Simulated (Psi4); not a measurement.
## Energy and gradient calculation, with input and output: C2H6AlN

- system: C2H6AlN, multiplicity 3
- method: BHLYP/6-31G*, UKS (Psi4 1.11)

The geometry is that of the parent species in another charge or spin state. The geometry comes from this level: PBE0-D4/def2-TZVP.

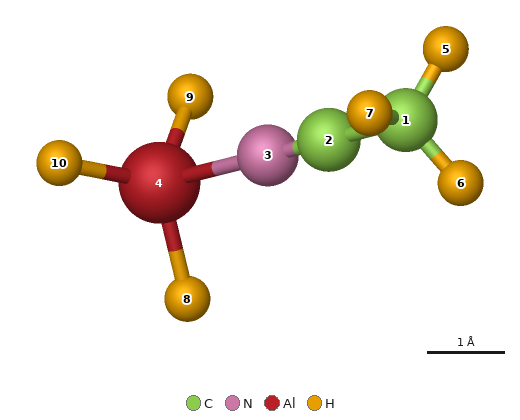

Fig. 1: The structure as given in the input (ball-and-stick view, seen at a tilt; atoms are numbered from 1 in the order of the input). Sticks mark near contacts.

## Input (run.py)
```python
import psi4

psi4.set_memory(2200000000)
psi4.set_num_threads(1)
psi4.core.set_output_file('psi4.out', False)

with open('c2h6aln.xyz') as f:
    atoms = ''.join(f.readlines()[2:])
molecule = psi4.geometry('0 3\n' + atoms + 'symmetry c1')

psi4.set_options({
    'basis': '6-31G*',
    'reference': 'uks',
    'puream': True,
    'e_convergence': 1e-09,
    'd_convergence': 1e-08,
    'scf_type': 'pk',
    'dft_radial_points': 99,
    'dft_spherical_points': 590,
    'maxiter': 100,
})

e_tot = psi4.gradient("bhhlyp")
print('gradient / Eh bohr^-1')
print(e_tot.np.round(6))
```

## File c2h6aln.xyz
```
10
C2H6AlN
C     -0.999500     1.544300    -1.216600
C     -0.344500     0.533500    -0.424400
N      0.175300    -0.267700     0.204000
Al     1.099600    -1.682300     1.317900
H     -1.498900     2.258500    -0.560000
H     -1.738400     1.077100    -1.869700
H     -0.261100     2.069000    -1.825000
H      0.538100    -2.991100     0.588600
H      0.491000    -1.317100     2.752000
H      2.621300    -1.275300     1.036200
```

Machine: 1 thread of Intel Xeon (Granite Rapids), 64 GiB of memory available, shared host.

Launch command:
```bash
python run.py
```

## Log
```
gradient() will perform analytic gradient computation.

   => Loading Basis Set <=

    Name: 6-31G*
    Role: ORBITAL
    Keyword: BASIS

         ---------------------------------------------------------
                                   SCF
                              UKS Reference
                        1 Threads,   2098 MiB Core
         ---------------------------------------------------------

  ==> Geometry <==

    Molecular point group: c1
    Full point group: C1

    Geometry (in Angstrom), charge = 0, multiplicity = 3:

       Center              X                  Y                   Z               Mass
    ------------   -----------------  -----------------  -----------------  -----------------
         C           -1.226847216157     1.887617310527    -1.481927854805    12.000000000000
         C           -0.571847216157     0.876817310527    -0.689727854805    12.000000000000
         N           -0.052047216157     0.075617310527    -0.061327854805    14.003074004430
         AL           0.872252783843    -1.338982689473     1.052572145195    26.981538530000
         H           -1.726247216157     2.601817310527    -0.825327854805     1.007825032230
         H           -1.965747216157     1.420417310527    -2.135027854805     1.007825032230
         H           -0.488447216157     2.412317310527    -2.090327854805     1.007825032230
         H            0.310752783843    -2.647782689473     0.323272145195     1.007825032230
         H            0.263652783843    -0.973782689473     2.486672145195     1.007825032230
         H            2.393952783843    -0.931982689473     0.770872145195     1.007825032230

  Running in c1 symmetry.

  Rotational constants: A =      1.57019  B =      0.06664  C =      0.06664 [cm^-1]
  Rotational constants: A =  47073.08934  B =   1997.95666  C =   1997.95173 [MHz]
  Nuclear repulsion =  131.584283528494694

  Charge       = 0
  Multiplicity = 3
  Electrons    = 38
  Nalpha       = 20
  Nbeta        = 18

  ==> Algorithm <==

  SCF Algorithm Type is PK.
  DIIS enabled.
  MOM disabled.
  Fractional occupation disabled.
  Guess Type is SAD.
  Energy threshold   = 1.00e-09
  Density threshold  = 1.00e-08
  Integral threshold = 1.00e-12

  ==> Primary Basis <==

  Basis Set: 6-31G*
    Blend: 6-31G*
    Number of shells: 38
    Number of basis functions: 72
    Number of Cartesian functions: 76
    Spherical Harmonics?: true
    Max angular momentum: 2

  ==> DFT Potential <==

   => LibXC <=

    Version 7.1.2

   => Composite Functional: BHANDHLYP <=

    BHandHLYP Hyb-GGA Exchange-Correlation Functional

    Defined through Gaussian implementation.

    Deriv               =              1
    GGA                 =           TRUE
    Meta                =          FALSE

    Exchange Hybrid     =           TRUE
    MP2 Hybrid          =          FALSE

   => Exchange Functionals <=

    0.5000         Becke 88

   => Exact (HF) Exchange <=

    0.5000               HF

   => Correlation Functionals <=

    1.0000   Lee, Yang & Parr

   => LibXC Density Thresholds  <==

    XC_HYB_GGA_XC_BHANDHLYP:  1.00E-15

   => Molecular Quadrature <=

    Radial Scheme          =       TREUTLER
    Pruning Scheme         =           NONE
    Nuclear Scheme         =       TREUTLER

    Blocking Scheme        =         OCTREE
    BS radius alpha        =              1
    Pruning alpha          =              1
    Radial Points          =             99
    Spherical Points       =            590
    Total Points           =         556600
    Total Blocks           =           3958
    Max Points             =            256
    Max Functions          =             71
    Weights Tolerance      =       1.00E-15

  ==> Integral Setup <==

  Using in-core PK algorithm.
   Calculation information:
      Number of atoms:                  10
      Number of AO shells:              38
      Number of primitives:             96
      Number of atomic orbitals:        76
      Number of basis functions:        72

      Integral cutoff                 1.00e-12
      Number of threads:                 1

  Performing in-core PK
  Using 6909012 doubles for integral storage.
  We computed 234588 shell quartets total.
  Whereas there are 274911 unique shell quartets.

  ==> DiskJK: Disk-Based J/K Matrices <==

    J tasked:                  Yes
    K tasked:                  Yes
    wK tasked:                  No
    Memory [MiB]:              644
    Schwarz Cutoff:          1E-12

  Cached 100.0% of DFT collocation blocks in 0.907 [GiB].

  Minimum eigenvalue in the overlap matrix is 1.3850445596E-03.
  Reciprocal condition number of the overlap matrix is 2.9843172623E-04.
    Using symmetric orthogonalization.

  ==> Pre-Iterations <==

  SCF Guess: Superposition of Atomic Densities via on-the-fly atomic UHF (no occupation information).

   -------------------------
    Irrep   Nso     Nmo
   -------------------------
     A         72      72
   -------------------------
    Total      72      72
   -------------------------

  ==> Iterations <==

                        Total Energy        Delta E     RMS |[F,P]|

   @UKS iter SAD:  -375.86525754422297   -3.75865e+02   0.00000e+00
   @UKS iter   1:  -376.40283385815769   -5.37576e-01   8.84758e-03 ADIIS/DIIS
   @UKS iter   2:  -375.65950119306240    7.43333e-01   1.49425e-02 ADIIS/DIIS
   @UKS iter   3:  -376.58776998480266   -9.28269e-01   3.20825e-03 ADIIS/DIIS
   @UKS iter   4:  -376.62417421515607   -3.64042e-02   1.28677e-03 ADIIS/DIIS
   @UKS iter   5:  -376.63236479876315   -8.19058e-03   3.30091e-04 ADIIS/DIIS
   @UKS iter   6:  -376.63327914312208   -9.14344e-04   3.15681e-04 ADIIS/DIIS
   @UKS iter   7:  -376.63380058259833   -5.21439e-04   2.31203e-04 ADIIS/DIIS
   @UKS iter   8:  -376.63445618999742   -6.55607e-04   1.69228e-04 ADIIS/DIIS
   @UKS iter   9:  -376.63494737433859   -4.91184e-04   1.59461e-04 ADIIS/DIIS
[... 30 lines of further cycles ...]
   @UKS iter  40:  -376.63429434929628    7.79465e-09   2.91000e-07 DIIS
   @UKS iter  41:  -376.63429433498834    1.43079e-08   1.66407e-07 DIIS
   @UKS iter  42:  -376.63429433348949    1.49885e-09   9.58503e-08 DIIS
   @UKS iter  43:  -376.63429433999914   -6.50965e-09   7.63746e-08 DIIS
   @UKS iter  44:  -376.63429434174077   -1.74163e-09   6.16137e-08 DIIS
   @UKS iter  45:  -376.63429434353230   -1.79153e-09   4.41677e-08 DIIS
   @UKS iter  46:  -376.63429434437597   -8.43670e-10   2.70859e-08 DIIS
   @UKS iter  47:  -376.63429434468691   -3.10934e-10   2.16688e-08 DIIS
   @UKS iter  48:  -376.63429434469373   -6.82121e-12   1.34083e-08 DIIS
   @UKS iter  49:  -376.63429434471374   -2.00089e-11   5.86040e-09 DIIS
  Energy and wave function converged.

  ==> Post-Iterations <==

   Electrons on quadrature grid:
      Nalpha   =   19.9999999562 ; deviation = -4.376e-08
      Nbeta    =   18.0000000997 ; deviation = 9.966e-08
      Ntotal   =   38.0000000559 ; deviation = 5.590e-08

   @Spin Contamination Metric:   2.825828455E-02
   @S^2 Expected:                2.000000000E+00
   @S^2 Observed:                2.028258285E+00
   @S   Expected:                1.000000000E+00
   @S   Observed:                1.000000000E+00

    Orbital Energies [Eh]
    ---------------------

    Alpha Occupied:

       1A    -56.980389     2A    -14.792256     3A    -10.607348
       4A    -10.600634     5A     -4.432776     6A     -2.898276
       7A     -2.895255     8A     -2.892866     9A     -1.042478
      10A     -0.855542    11A     -0.599249    12A     -0.542502
      13A     -0.516189    14A     -0.511600    15A     -0.471355
      16A     -0.443317    17A     -0.420261    18A     -0.394330
      19A     -0.349063    20A     -0.088575

    Alpha Virtual:

      21A      0.033353    22A      0.074101    23A      0.100714
      24A      0.111927    25A      0.135756    26A      0.149727
      27A      0.184801    28A      0.221439    29A      0.223796
      30A      0.253752    31A      0.259916    32A      0.276090
      33A      0.296196    34A      0.401112    35A      0.527742
      36A      0.535316    37A      0.617581    38A      0.618993
      39A      0.649532    40A      0.651191    41A      0.669822
      42A      0.732523    43A      0.733734    44A      0.802685
      45A      0.917801    46A      0.943508    47A      0.946202
      48A      1.012568    49A      1.017328    50A      1.022773
      51A      1.069547    52A      1.108352    53A      1.181521
      54A      1.215974    55A      1.470236    56A      1.539984
      57A      1.540424    58A      1.573109    59A      1.609380
      60A      1.611281    61A      1.745364    62A      2.013829
      63A      2.016569    64A      2.075895    65A      2.077947
      66A      2.360217    67A      2.362023    68A      2.366395
      69A      2.903768    70A      2.909037    71A      3.078303
      72A      3.464566

    Beta Occupied:

       1A    -56.980312     2A    -14.780811     3A    -10.609274
       4A    -10.587431     5A     -4.432959     6A     -2.895966
       7A     -2.895196     8A     -2.893220     9A     -1.005464
      10A     -0.846455    11A     -0.566404    12A     -0.518162
      13A     -0.499556    14A     -0.490824    15A     -0.414046
      16A     -0.363620    17A     -0.348074    18A     -0.320800

    Beta Virtual:

      19A     -0.219580    20A      0.039000    21A      0.097928
      22A      0.099926    23A      0.129626    24A      0.137116
      25A      0.141280    26A      0.158503    27A      0.200334
      28A      0.226967    29A      0.234221    30A      0.269077
      31A      0.271161    32A      0.285930    33A      0.307954
      34A      0.407689    35A      0.539955    36A      0.544615
      37A      0.634061    38A      0.644621    39A      0.660939
      40A      0.668297    41A      0.675651    42A      0.742115
      43A      0.753209    44A      0.810076    45A      0.933147
      46A      0.948943    47A      0.959480    48A      1.025896
      49A      1.036859    50A      1.051418    51A      1.118760
      52A      1.164036    53A      1.193134    54A      1.227439
      55A      1.485024    56A      1.552095    57A      1.565868
      58A      1.579421    59A      1.651101    60A      1.651851
      61A      1.753767    62A      2.032042    63A      2.042982
      64A      2.111478    65A      2.114814    66A      2.366196
      67A      2.369028    68A      2.372557    69A      2.917210
      70A      2.942137    71A      3.096566    72A      3.476076

    Final Occupation by Irrep:
              A
    DOCC [    18 ]
    SOCC [     2 ]
    NA   [    20 ]
    NB   [    18 ]

  @UKS Final Energy:  -376.63429434471374

   => Energetics <=

    Nuclear Repulsion Energy =            131.5842835284946943
    One-Electron Energy =                -778.3384310918725077
    Two-Electron Energy =                 290.0572369103716142
    DFT Exchange-Correlation Energy =     -19.9373836917074847
    Empirical Dispersion Energy =           0.0000000000000000
    VV10 Nonlocal Energy =                  0.0000000000000000
    Total Energy =                       -376.6342943447137372

  UHF NO Occupations:
  HONO-2 :   18  A 1.9912480
  HONO-1 :   19  A 1.0000000
  HONO-0 :   20  A 1.0000000
  LUNO+0 :   21  A 0.0087520
  LUNO+1 :   22  A 0.0026867
  LUNO+2 :   23  A 0.0010888
  LUNO+3 :   24  A 0.0008621

Computation Completed

Properties will be evaluated at   0.000000,   0.000000,   0.000000 [a0]

Properties computed using the SCF density matrix

 Multipole Moments:

 ------------------------------------------------------------------------------------
     Multipole            Electronic (a.u.)      Nuclear  (a.u.)        Total (a.u.)
 ------------------------------------------------------------------------------------

 L = 1.  Multiply by 2.5417464519 to convert [e a0] to [Debye]
 Dipole X            :          2.2128515           -1.9450842            0.2677673
 Dipole Y            :         -2.5448595            3.0049627            0.4601033
 Dipole Z            :          2.6371720           -2.3539534            0.2832186
 Magnitude           :                                                    0.6029985

 ------------------------------------------------------------------------------------

	total time  =         59 seconds =       0.98 minutes

         ------------------------------------------------------------
                                   SCF GRAD
         ------------------------------------------------------------

  ==> Geometry <==

    Molecular point group: c1
    Full point group: C1

    Geometry (in Angstrom), charge = 0, multiplicity = 3:

       Center              X                  Y                   Z               Mass
    ------------   -----------------  -----------------  -----------------  -----------------
         C           -1.226847216157     1.887617310527    -1.481927854805    12.000000000000
         C           -0.571847216157     0.876817310527    -0.689727854805    12.000000000000
         N           -0.052047216157     0.075617310527    -0.061327854805    14.003074004430
         AL           0.872252783843    -1.338982689473     1.052572145195    26.981538530000
         H           -1.726247216157     2.601817310527    -0.825327854805     1.007825032230
         H           -1.965747216157     1.420417310527    -2.135027854805     1.007825032230
         H           -0.488447216157     2.412317310527    -2.090327854805     1.007825032230
         H            0.310752783843    -2.647782689473     0.323272145195     1.007825032230
         H            0.263652783843    -0.973782689473     2.486672145195     1.007825032230
         H            2.393952783843    -0.931982689473     0.770872145195     1.007825032230

  Nuclear repulsion =  131.584283528494694

  ==> Basis Set <==

  Basis Set: 6-31G*
    Blend: 6-31G*
    Number of shells: 38
    Number of basis functions: 72
    Number of Cartesian functions: 76
    Spherical Harmonics?: true
    Max angular momentum: 2

  ==> DirectJKGrad: Integral-Direct SCF Gradients <==

    Gradient:                    1
    J tasked:                  Yes
    K tasked:                  Yes
    wK tasked:                  No
    Integrals threads:           1
    Schwarz Cutoff:          1E-12

  ==> DFT Potential <==

   => LibXC <=

    Version 7.1.2

   => Composite Functional: BHANDHLYP <=

    BHandHLYP Hyb-GGA Exchange-Correlation Functional

    Defined through Gaussian implementation.

    Deriv               =              1
    GGA                 =           TRUE
    Meta                =          FALSE

    Exchange Hybrid     =           TRUE
    MP2 Hybrid          =          FALSE

   => Exchange Functionals <=

    0.5000         Becke 88

   => Exact (HF) Exchange <=

    0.5000               HF

   => Correlation Functionals <=

    1.0000   Lee, Yang & Parr

   => LibXC Density Thresholds  <==

    XC_HYB_GGA_XC_BHANDHLYP:  1.00E-15

   => Molecular Quadrature <=

    Radial Scheme          =       TREUTLER
    Pruning Scheme         =           NONE
    Nuclear Scheme         =       TREUTLER

    Blocking Scheme        =         OCTREE
    BS radius alpha        =              1
    Pruning alpha          =              1
    Radial Points          =             99
    Spherical Points       =            590
    Total Points           =         556600
    Total Blocks           =           3958
    Max Points             =            256
    Max Functions          =             71
    Weights Tolerance      =       1.00E-15

  -Total Gradient:
     Atom            X                  Y                   Z
    ------   -----------------  -----------------  -----------------
       1       -0.003096584676     0.019692648969    -0.010069186511
       2        0.088271065746    -0.157358147323     0.116095464893
       3       -0.124094525205     0.182364537144    -0.151296960605
       4        0.055845321610    -0.024244692316     0.068296966309
       5        0.002041597308    -0.005267238405     0.003321495540
       6        0.008553248023    -0.009604900919     0.010373211236
       7        0.001649236750    -0.000675000888    -0.000696826484
       8       -0.009314054916     0.004443549734    -0.011341185276
       9       -0.003678759303    -0.004538277108    -0.017397560444
      10       -0.016176196981    -0.004812477438    -0.007285351955

	total time  =          3 seconds =       0.05 minutes
```

## Standard output
```
gradient / Eh bohr^-1
[[-0.003097  0.019693 -0.010069]
 [ 0.088271 -0.157358  0.116095]
 [-0.124095  0.182365 -0.151297]
 [ 0.055845 -0.024245  0.068297]
 [ 0.002042 -0.005267  0.003321]
 [ 0.008553 -0.009605  0.010373]
 [ 0.001649 -0.000675 -0.000697]
 [-0.009314  0.004444 -0.011341]
 [-0.003679 -0.004538 -0.017398]
 [-0.016176 -0.004812 -0.007285]]
```

## Summary

```json
{"quantity": "outcome", "value": "converged"}
{"quantity": "total energy", "value": "−376.634294 hartree"}
{"quantity": "basis functions", "value": "72"}
{"quantity": "largest force", "value": "13.755 eV/Å"}
{"quantity": "⟨S²⟩", "value": "2.028"}
{"quantity": "dipole moment", "value": "1.53 D"}
{"quantity": "wall time", "value": "63 s"}
{"quantity": "peak memory", "value": "1.2 GiB"}
```
